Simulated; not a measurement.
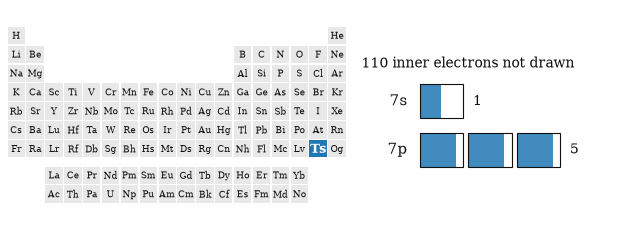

**Figure 1.** Left, the place of tennessine in the periodic table; right, the outer shells as the input fills them: a box for each of the 2l + 1 orbitals, shaded by the share of the shell that is filled, with the electron count at the right.

**Run report: Ts⁺, atomic calculation**

Ts⁺ (Z = 117, 116 electrons) in the configuration [Rn] 5f14 6d10 7s1 7p5 (open shells shared over both j by 2j + 1). Computed at this level: Dirac Kohn-Sham, PBE, spin-unpolarised, spherical densities, finite nucleus (the in-house radial solver).

Summary:

- outcome: converged
- total energy: −53525.5912 hartree
- kinetic energy: 80793.5764 hartree
- electron–nucleus energy: −152220.7310 hartree
- Hartree energy: 18672.2391 hartree
- exchange–correlation energy: −770.675759 hartree
- radius at density 0.001 e/bohr³: 4.59 bohr
- SCF iterations: 14
- hardware: 1 CPU thread, shared host

Input:
```
Z 117
configuration [Rn] 5f14 6d10 7s1 7p5
relativity Dirac
functional pbe,pbe
spin unpolarised
j_filling average
nucleus finite rms 6.1289 fm
c 137.035999084
```

Energies in input and log are in hartree, lengths in bohr (the nuclear radius in fm).

The program's output:
```
1s1/2   1   2.0000       -7945.62460741
2s1/2   1   2.0000       -1651.92224517
2p1/2   1   2.0000       -1618.55671722
2p3/2   1   4.0000       -1103.09518362
3s1/2   1   2.0000        -447.89859159
3p1/2   1   2.0000        -429.76143087
3p3/2   1   4.0000        -304.14204550
3d3/2   1   4.0000        -273.97136776
3d5/2   1   6.0000        -253.84213830
4s1/2   1   2.0000        -131.44662687
4p1/2   1   2.0000        -122.13534814
4p3/2   1   4.0000         -85.80746599
4d3/2   1   4.0000         -70.97391746
4d5/2   1   6.0000         -65.42308538
4f5/2   1   6.0000         -46.03110720
4f7/2   1   8.0000         -44.37430655
5s1/2   1   2.0000         -36.20841926
5p1/2   1   2.0000         -31.88111517
5p3/2   1   4.0000         -21.14009133
5d3/2   1   4.0000         -14.74692641
5d5/2   1   6.0000         -13.28034818
5f5/2   1   6.0000          -5.62615235
5f7/2   1   8.0000          -5.28998369
6s1/2   1   2.0000          -7.84779501
6p1/2   1   2.0000          -6.16905764
6p3/2   1   4.0000          -3.65512464
6d3/2   1   4.0000          -1.62917093
6d5/2   1   6.0000          -1.39598325
7s1/2   1   1.0000          -1.22674499
7p1/2   1   1.6667          -0.78894873
7p3/2   1   3.3333          -0.45786834
Etot -53525.591211518644
Ekin 80793.57643211099
Encl -152220.7310056042
Eh 18672.239120722654
Exc -770.6757587480854
err 1.9634006079573072e-08
it 14
```

Slater integrals of the outer shells (hartree):

| integral | value |
| --- | --- |
| F0(7p3/2,7p3/2) | 0.3187 |
| F2(7p3/2,7p3/2) | 0.1748 |
| F0(7p3/2,7p1/2) | 0.3572 |
| F2(7p3/2,7p1/2) | 0.1803 |
| G0(7p3/2,7p1/2) | 0.2707 |
| G2(7p3/2,7p1/2) | 0.1548 |
| F0(7p3/2,7s1/2) | 0.3705 |
| G1(7p3/2,7s1/2) | 0.1543 |
| F0(7p3/2,6d5/2) | 0.3888 |
| F2(7p3/2,6d5/2) | 0.1315 |
| G1(7p3/2,6d5/2) | 0.0478 |
| G3(7p3/2,6d5/2) | 0.0413 |
| F0(7p1/2,7p1/2) | 0.4246 |
| F2(7p1/2,7p1/2) | 0.2330 |

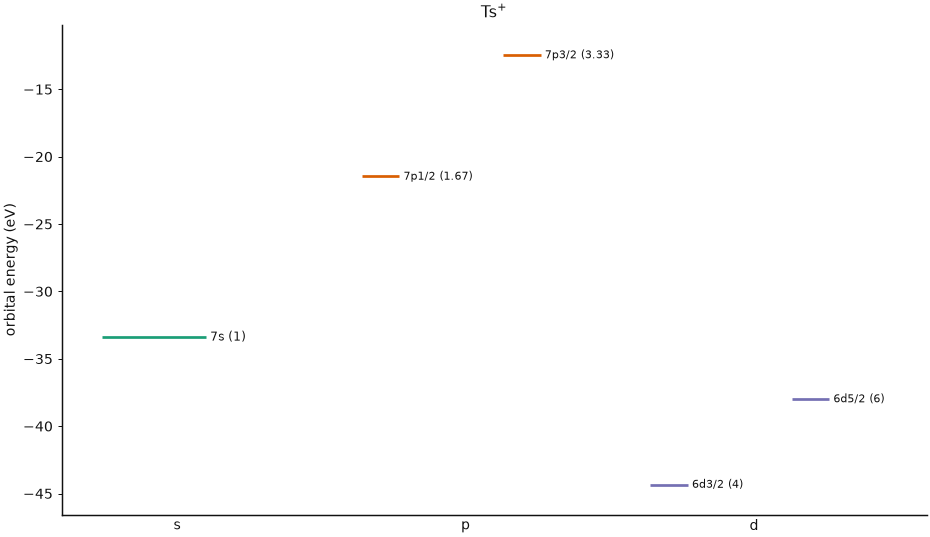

**Figure 2.** The outer levels are drawn (occupations in brackets, the lower j at the left of each column). The highest occupied level is 7p3/2 at −12.5 eV. From the top down the occupied levels run 7p3/2 (−12.5 eV), 7p1/2 (−21.5 eV), 7s (−33.4 eV), 6d5/2 (−38.0 eV), 6d3/2 (−44.3 eV). Spin-orbit splittings: 7p 9.01 eV, 6d 6.35 eV.

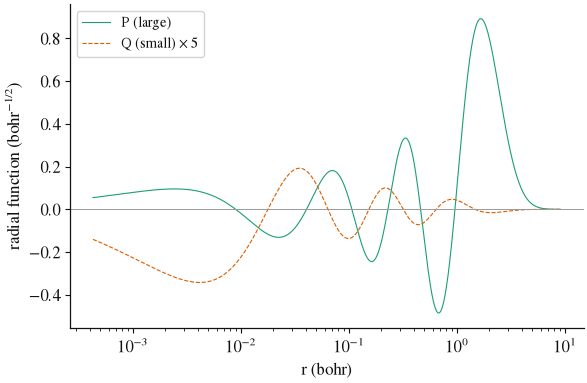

**Figure 3.** The large and small radial components of the 7s1/2 spinor. The spinor has κ = −1: the large component has l = 0 and 6 radial nodes (r = 0.00901, 0.0408, 0.107, 0.231, 0.464 and 0.964 bohr), the small one has l = 1. The small component carries 0.021 % of the norm; ⟨r⟩ = 1.85 bohr and the eigenvalue is −33.4 eV.

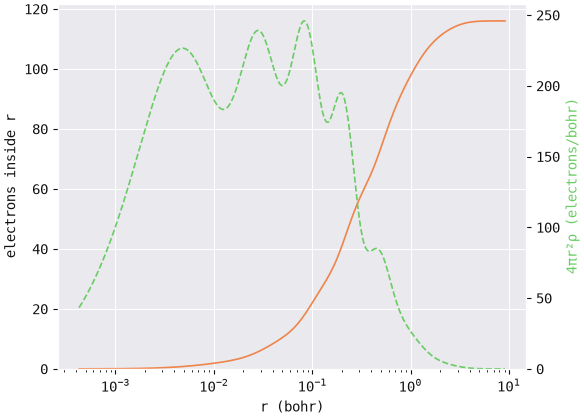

**Figure 4.** The number of electrons inside radius r (solid) and the radial density 4πr²ρ (dashed). The count levels off at 116 electrons. Half of them lie within 0.316 bohr, 90 % within 1.32 bohr and 99 % within 3.23 bohr. The radial density has minima at 0.0126, 0.0498, 0.143 and 0.380 bohr, where the count stands at 2.3, 10.4, 30.3 and 63.6; these part the shells that the density resolves.

Run time: the run behind this took 0.22 s on one thread (processor not recorded).
